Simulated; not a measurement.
# CH3BCl (charge +1): molecular dynamics, part 2 of 2

Purpose: to follow the molecule's vibrations and see whether its bonds hold. The start is relaxed first. Runs: 250 steps of 0.5 fs under a Nosé-Hoover thermostat at 300 K; 250 steps of 0.25 fs at constant energy, with velocities drawn for 1000 K. SMILES of the start: B[CH+]Cl.

RKS PBE-D4/def2-SVP. Earlier steps stand in the parts before.

### 7 Frames from the trajectory

Positions (Å) and forces (eV/Å):

```xyz
6
time_fs=15.5 T=190 dE=0.0583
B    -0.641   -0.410   -0.410    0.543    0.788   -1.109
C     0.430    0.373    0.341    0.103    0.176    0.271
Cl    2.010    0.045    0.651   -0.244   -0.111   -0.173
H    -1.416   -1.128    0.122   -0.504   -0.562    0.396
H    -0.799   -0.103   -1.624    0.135   -0.224    0.704
H     0.096    1.359    0.761   -0.032   -0.067   -0.088
6
time_fs=31.0 T=139 dE=0.0858
B    -0.690   -0.391   -0.424    0.661    0.240   -0.548
C     0.441    0.323    0.332   -0.234    0.121   -0.312
Cl    2.026    0.056    0.661   -0.444   -0.137   -0.141
H    -1.491   -1.088    0.144   -0.216   -0.169    0.163
H    -0.863   -0.078   -1.629    0.134   -0.150    0.645
H     0.057    1.316    0.679    0.100    0.095    0.193
6
time_fs=47.0 T=150 dE=0.0839
B    -0.661   -0.389   -0.424   -0.546   -0.547    0.542
C     0.437    0.329    0.316    0.318    0.424    0.673
Cl    2.019    0.054    0.659   -0.262   -0.187   -0.221
H    -1.512   -1.060    0.217    0.600    0.315   -0.386
H    -0.859   -0.104   -1.576   -0.097    0.034   -0.431
H     0.062    1.281    0.784   -0.012   -0.040   -0.176
6
time_fs=62.5 T=228 dE=0.0517
B    -0.618   -0.398   -0.435   -0.095   -0.594    1.433
C     0.431    0.390    0.361   -0.291    0.171   -0.427
Cl    2.003    0.040    0.647   -0.063   -0.085    0.029
H    -1.347   -1.178    0.239    0.444    0.458   -0.421
H    -0.848   -0.213   -1.583   -0.084    0.129   -0.753
H     0.071    1.370    0.768    0.089   -0.079    0.138
6
time_fs=78.0 T=321 dE=0.0176
B    -0.555   -0.420   -0.404    0.382    0.312   -0.172
C     0.417    0.486    0.378   -0.167   -0.420    0.229
Cl    1.977    0.019    0.631   -0.139    0.137   -0.123
H    -1.141   -1.310    0.178   -0.111   -0.044    0.124
H    -0.700   -0.284   -1.613   -0.003    0.022    0.108
H     0.113    1.431    0.893    0.038   -0.008   -0.166
6
time_fs=94.0 T=202 dE=0.0960
B    -0.446   -0.430   -0.371   -0.118    0.693   -1.386
C     0.389    0.535    0.421    0.616    0.314    0.007
Cl    1.943    0.002    0.609    0.062    0.167    0.144
H    -0.995   -1.310    0.173   -0.612   -0.942    0.492
H    -0.522   -0.307   -1.620    0.094   -0.070    0.709
H     0.151    1.546    0.833   -0.042   -0.163    0.035
6
time_fs=109.5 T=202 dE=0.1082
B    -0.414   -0.447   -0.365    0.185    0.588   -0.104
C     0.407    0.584    0.449   -0.883   -0.637   -0.494
Cl    1.921   -0.006    0.595    0.864    0.040    0.305
H    -0.979   -1.380    0.167   -0.073   -0.026    0.070
H    -0.320   -0.370   -1.593   -0.131    0.004    0.241
H     0.164    1.566    0.909    0.037    0.032   -0.018
6
time_fs=125.0 T=136 dE=0.1541
B    -0.404   -0.419   -0.363   -1.111   -1.297    0.529
C     0.360    0.572    0.433    1.336    0.176    0.567
Cl    1.936   -0.009    0.597   -0.647    0.481    0.123
H    -1.022   -1.374    0.203    0.445    0.733   -0.369
H    -0.337   -0.412   -1.550   -0.078    0.034   -0.775
H     0.118    1.550    0.913    0.056   -0.126   -0.073
```

Reading of run 1. Against a set 300 K the second half averages 185 K, going from 228 to 136 K over that half; 17 meV/atom has gone into potential energy, and a thermostat that acts over some 100 fs has not made it up in 125 fs. The conserved energy strays from its start by at most 0.15 meV/atom, 1.0 % of the mean kinetic energy, which is good for a step of 0.5 fs. The bonding pattern survives the run.

### 8 Run 2

250 steps of 0.25 fs at constant energy, with velocities drawn for 1000 K, starting from the last frame of an earlier run, with new velocities.

Contents of input.yaml:

```yaml
crystal:
  periodic: [false, false, false]
  atoms:
    - { symbol: B, position_ang: [-0.40378, -0.418802, -0.36275] }
    - { symbol: C, position_ang: [0.360528, 0.572097, 0.43288] }
    - { symbol: Cl, position_ang: [1.9362, -0.008887, 0.596828] }
    - { symbol: H, position_ang: [-1.021521, -1.374297, 0.20346] }
    - { symbol: H, position_ang: [-0.3365, -0.412013, -1.55012] }
    - { symbol: H, position_ang: [0.118155, 1.550261, 0.91288] }
total_charge: 1
basis:
  gaussian: { orbitals: def2-SVP }
hamiltonian:
  xc: pbe
  dispersion: d4
md:
  timestep: 0.25
  n_steps: 250
  ensemble: nve
  temperature: 1000.0
  initial_velocities: maxwell_boltzmann
  seed: 422917
scf:
  lower_state_search: "off"
```

Command:

```
> dft run input.yaml --threads 1 --pin off --max-ram 2048MiB --backend cpu --events-out ev --progress --plain --runs-dir out
```

The log of the run (excerpt; [...] marks lines left out):

```text
Warning: RAYON_NUM_THREADS=1 ignored (pool sized by the plan → 1); use --threads N
[...]
Functional definition: PBE
[...]
681 factors; their error is unknown
[...]
mean field -14261.04637698 eV, -524.0837878695 hartree, gradient 1.0e-6 eV, S^2 0.000000; 0 other end points of the search recorded, 0 dependent functions left out
[...]
reference -14261.04640436 eV, -524.0837888756 hartree; 15, 15 occupied and 46, 46 virtual orbitals, 681 factors
md step     0: t =     0.00 fs  T =  1000.0 K  F+E_penalty+E_count = -14261.11937286 eV  E_kin = 0.517040 eV  conserved = -14260.60233287 eV  (17 SCF iters)
[...]
md step    18: t =     4.50 fs  T =   891.5 K  F+E_penalty+E_count = -14261.06327895 eV  E_kin = 0.460915 eV  conserved = -14260.60236347 eV  (21 SCF iters)
[...]
md step    36: t =     9.00 fs  T =   325.2 K  F+E_penalty+E_count = -14260.76961884 eV  E_kin = 0.168133 eV  conserved = -14260.60148564 eV  (21 SCF iters)
[...]
md step    54: t =    13.50 fs  T =   419.0 K  F+E_penalty+E_count = -14260.81766590 eV  E_kin = 0.216638 eV  conserved = -14260.60102789 eV  (21 SCF iters)
[...]
md step    72: t =    18.00 fs  T =   799.0 K  F+E_penalty+E_count = -14261.01464317 eV  E_kin = 0.413135 eV  conserved = -14260.60150804 eV  (21 SCF iters)
md step    73: t =    18.25 fs  T =   763.7 K  F+E_penalty+E_count = -14260.99629679 eV  E_kin = 0.394848 eV  conserved = -14260.60144884 eV  (21 SCF iters)
```

### 9 The output, continued: dynamics from the last frame of an earlier run

Output, continued (excerpt; [...] marks lines left out):

```text
md step    74: t =    18.50 fs  T =   735.7 K  F+E_penalty+E_count = -14260.98179623 eV  E_kin = 0.380390 eV  conserved = -14260.60140629 eV  (21 SCF iters)
[...]
md step    98: t =    24.50 fs  T =   382.4 K  F+E_penalty+E_count = -14260.79881010 eV  E_kin = 0.197719 eV  conserved = -14260.60109154 eV  (20 SCF iters)
[...]
md step   122: t =    30.50 fs  T =   459.7 K  F+E_penalty+E_count = -14260.83904574 eV  E_kin = 0.237707 eV  conserved = -14260.60133858 eV  (21 SCF iters)
[...]
md step   146: t =    36.50 fs  T =   743.6 K  F+E_penalty+E_count = -14260.98569856 eV  E_kin = 0.384464 eV  conserved = -14260.60123482 eV  (21 SCF iters)
[...]
md step   169: t =    42.25 fs  T =   275.6 K  F+E_penalty+E_count = -14260.74388417 eV  E_kin = 0.142493 eV  conserved = -14260.60139113 eV  (21 SCF iters)
md step   170: t =    42.50 fs  T =   278.9 K  F+E_penalty+E_count = -14260.74560381 eV  E_kin = 0.144203 eV  conserved = -14260.60140090 eV  (21 SCF iters)
```

### 10 The log goes on: dynamics from the last frame of an earlier run

The log, continued (excerpt; [...] marks lines left out):

```text
md step   171: t =    42.75 fs  T =   291.1 K  F+E_penalty+E_count = -14260.75191650 eV  E_kin = 0.150497 eV  conserved = -14260.60141948 eV  (21 SCF iters)
[...]
md step   191: t =    47.75 fs  T =   516.0 K  F+E_penalty+E_count = -14260.86796069 eV  E_kin = 0.266767 eV  conserved = -14260.60119376 eV  (21 SCF iters)
[...]
md step   211: t =    52.75 fs  T =   690.9 K  F+E_penalty+E_count = -14260.95870932 eV  E_kin = 0.357229 eV  conserved = -14260.60147988 eV  (21 SCF iters)
[...]
md step   231: t =    57.75 fs  T =   401.0 K  F+E_penalty+E_count = -14260.80909253 eV  E_kin = 0.207308 eV  conserved = -14260.60178467 eV  (20 SCF iters)
[...]
md step   249: t =    62.25 fs  T =   718.0 K  F+E_penalty+E_count = -14260.97324265 eV  E_kin = 0.371228 eV  conserved = -14260.60201455 eV  (21 SCF iters)
[...]
md step   250: t =    62.50 fs  T =   694.2 K  F+E_penalty+E_count = -14260.96086308 eV  E_kin = 0.358949 eV  conserved = -14260.60191369 eV  (21 SCF iters)
Total energy: -14260.96089142 eV, -524.0806463333 hartree
Atom 0 at    -0.674154    -0.351446    -0.416754 Å, force    -0.563924    -1.614451     0.146031 eV/Å
Atom 1 at     0.420569     0.294203     0.297806 Å, force     1.054270     1.657206     1.517839 eV/Å
Atom 2 at     2.029870     0.056037     0.662867 Å, force    -1.418640     0.274184    -0.256917 eV/Å
Atom 3 at    -1.422761    -1.060616     0.298244 Å, force     0.184374     0.390180    -0.508254 eV/Å
Atom 4 at    -0.780874    -0.123561    -1.584327 Å, force    -0.453948     0.156052    -0.583700 eV/Å
Atom 5 at    -0.146367     1.253782     0.718460 Å, force     1.197868    -0.863171    -0.314998 eV/Å
Dipole moment:    -0.642273     0.085931    -0.133439 e Å
Checks for a lower state left out: stability, starts, cluster_reference, orbital_swaps, neighbouring_geometries, increment
```

Run time: 2.3 min. Hardware: 1 thread of Intel Xeon Platinum 8488C (Sapphire Rapids), shared host; peak memory 0.098 GiB.

### 11 Frames and traces

The trajectory, every 13 steps (energies from step 0):

| time (fs) | T (K) | potential energy change (meV/atom) | total energy change (meV/atom) |
| --- | --- | --- | --- |
| 0.0 | 1000 | 0.0 | 0.00 |
| 3.2 | 766 | 20.3 | 0.10 |
| 6.5 | 458 | 46.9 | 0.14 |
| 9.8 | 447 | 47.8 | 0.11 |
| 13.0 | 417 | 50.4 | 0.18 |
| 16.2 | 1049 | -4.2 | 0.01 |
| 19.5 | 717 | 24.6 | 0.16 |
| 22.8 | 959 | 3.5 | -0.01 |
| 26.0 | 451 | 47.4 | 0.10 |
| 29.2 | 497 | 43.5 | 0.13 |
| 32.5 | 896 | 9.1 | 0.09 |
| 35.8 | 809 | 16.6 | 0.17 |
| 39.0 | 844 | 13.5 | 0.04 |
| 42.2 | 276 | 62.6 | 0.16 |
| 45.5 | 607 | 33.9 | 0.02 |
| 48.8 | 808 | 16.6 | 0.05 |
| 52.0 | 782 | 18.9 | 0.13 |
| 55.2 | 727 | 23.6 | 0.08 |
| 58.5 | 210 | 68.2 | 0.19 |
| 61.8 | 735 | 22.9 | 0.02 |
| 62.5 | 694 | 26.4 | 0.07 |

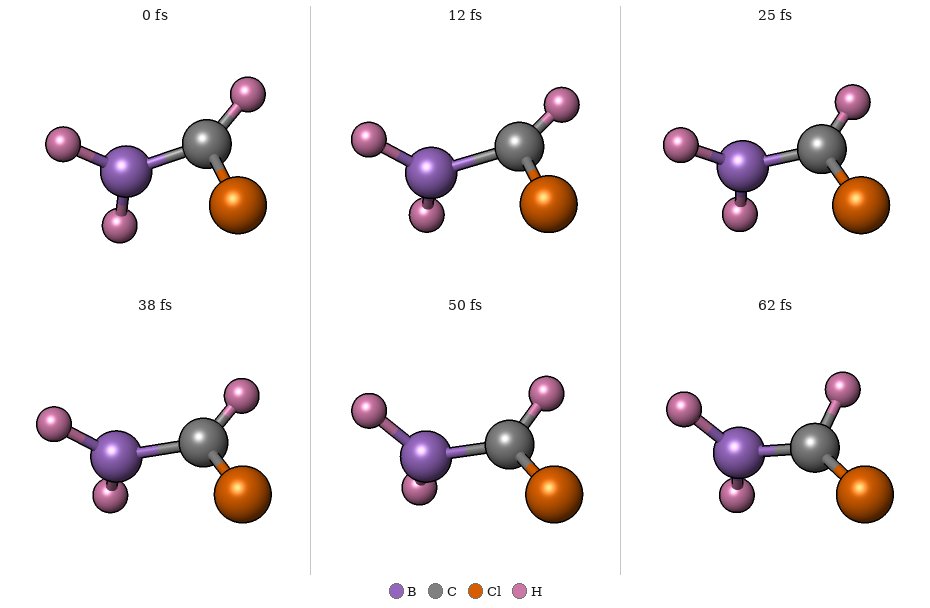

The system at six times, viewed from a chosen angle. Sticks join atoms within a bonding distance in each frame.

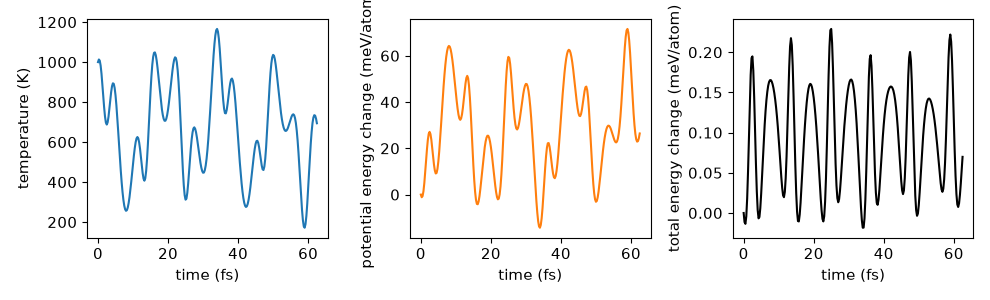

Traces against time; each panel has its own scale.

### 12 Snapshots as a file

Extended XYZ, with forces in eV/Å:

```xyz
6
time_fs=7.8 T=264 dE=0.3817
B    -0.429   -0.479   -0.393   -0.413    1.936   -0.183
C     0.426    0.554    0.451   -1.324    2.264    0.274
Cl    1.923    0.007    0.603    2.140   -0.912    0.268
H    -1.127   -1.288    0.138   -0.042   -0.566    0.377
H    -0.544   -0.321   -1.628    0.404   -0.104    0.620
H     0.367    1.684    0.966   -0.764   -2.618   -1.355
6
time_fs=15.5 T=987 dE=0.0068
B    -0.480   -0.463   -0.401    0.071    1.137    0.856
C     0.443    0.539    0.437   -2.073   -1.623   -1.650
Cl    1.940    0.011    0.613    1.770   -0.254    0.436
H    -1.129   -1.335    0.163    0.215    0.061   -0.068
H    -0.579   -0.258   -1.600    0.142   -0.094   -0.008
H     0.161    1.519    0.816   -0.126    0.773    0.433
6
time_fs=23.5 T=735 dE=0.1372
B    -0.533   -0.391   -0.376   -0.422   -1.990   -0.264
C     0.370    0.488    0.368    2.605   -1.703    0.191
Cl    1.983    0.011    0.629   -1.601    0.780   -0.197
H    -1.042   -1.393    0.176   -0.062    0.613   -0.327
H    -0.548   -0.239   -1.568   -0.314    0.028   -0.534
H    -0.014    1.395    0.739   -0.206    2.272    1.131
6
time_fs=31.2 T=561 dE=0.2278
B    -0.598   -0.392   -0.387    0.373   -0.248   -2.038
C     0.377    0.441    0.338    1.613    2.809    2.515
Cl    2.004    0.022    0.642   -1.786    0.446   -0.495
H    -1.098   -1.322    0.129   -0.806   -0.724    0.481
H    -0.663   -0.228   -1.634   -0.191   -0.018    0.708
H     0.031    1.511    0.856    0.796   -2.265   -1.171
6
time_fs=39.0 T=844 dE=0.0808
B    -0.654   -0.435   -0.453    0.634    0.197    2.055
C     0.467    0.431    0.374   -2.288    0.172   -0.586
Cl    2.000    0.039    0.649    1.077   -0.557    0.006
H    -1.372   -1.296    0.154    0.748    0.766   -0.361
H    -0.891   -0.203   -1.596    0.065    0.187   -0.648
H     0.214    1.440    0.852   -0.237   -0.764   -0.466
6
time_fs=47.0 T=464 dE=0.2784
B    -0.668   -0.444   -0.463    0.825    1.776    0.650
C     0.468    0.400    0.373   -1.089   -4.146   -2.893
Cl    2.010    0.049    0.655    1.019   -0.480    0.100
H    -1.466   -1.098    0.156    0.024   -0.440    0.319
H    -1.019   -0.138   -1.613    0.569   -0.153    0.309
H     0.199    1.300    0.768   -1.348    3.442    1.515
6
time_fs=54.8 T=699 dE=0.1561
B    -0.649   -0.382   -0.424   -1.152   -0.710   -0.819
C     0.391    0.325    0.310    2.178    2.591    2.001
Cl    2.034    0.051    0.662   -1.991    0.243   -0.421
H    -1.439   -1.039    0.241   -0.004   -0.117   -0.084
H    -0.897   -0.115   -1.597    0.025   -0.097    0.112
H    -0.061    1.369    0.763    0.944   -1.910   -0.789
6
time_fs=62.5 T=694 dE=0.1585
B    -0.674   -0.351   -0.417   -0.564   -1.615    0.146
C     0.421    0.294    0.298    1.054    1.657    1.518
Cl    2.030    0.056    0.663   -1.419    0.274   -0.257
H    -1.423   -1.061    0.298    0.184    0.390   -0.508
H    -0.781   -0.124   -1.584   -0.454    0.156   -0.584
H    -0.146    1.254    0.719    1.198   -0.863   -0.315
```

Reading of run 2. The temperature starts at 1000 K and averages 670 K in the second half, where it ranges from 172 to 1166 K. The total energy strays from its start by at most 0.23 meV/atom, 0.4 % of the mean kinetic energy, which is good for a step of 0.25 fs. The bonds all hold.

### 13 Summary of results

This closing draws on all 2 parts.

| quantity | value |
| --- | --- |
| relaxation of the start | 6 moves, 0.129 eV lower |
| run 1: length | 250 steps of 0.5 fs |
| run 1: temperature, first and last step | 300 and 136 K |
| run 1: temperature, second half | mean 185 K, from 33 to 321 K |
| run 1: potential energy, second half | +17 meV/atom from this run's first step |
| run 1: largest change of the conserved energy | 0.15 meV/atom |
| run 1: bonds formed or broken | 0 |
| run 2: length | 250 steps of 0.25 fs |
| run 2: temperature, first and last step | 1000 and 694 K |
| run 2: temperature, second half | mean 670 K, from 172 to 1166 K |
| run 2: potential energy, second half | +29 meV/atom from this run's first step |
| run 2: largest change of the total energy | 0.23 meV/atom |
| run 2: bonds formed or broken | 0 |

What this shows: Mean temperatures of the second halves: 185 K, 670 K. No bond formed or broke in any run. A run of 62 fs with 6 atoms shows the motion but fixes no equilibrium value. The nuclei move classically, without zero-point motion, which matters most for hydrogen.
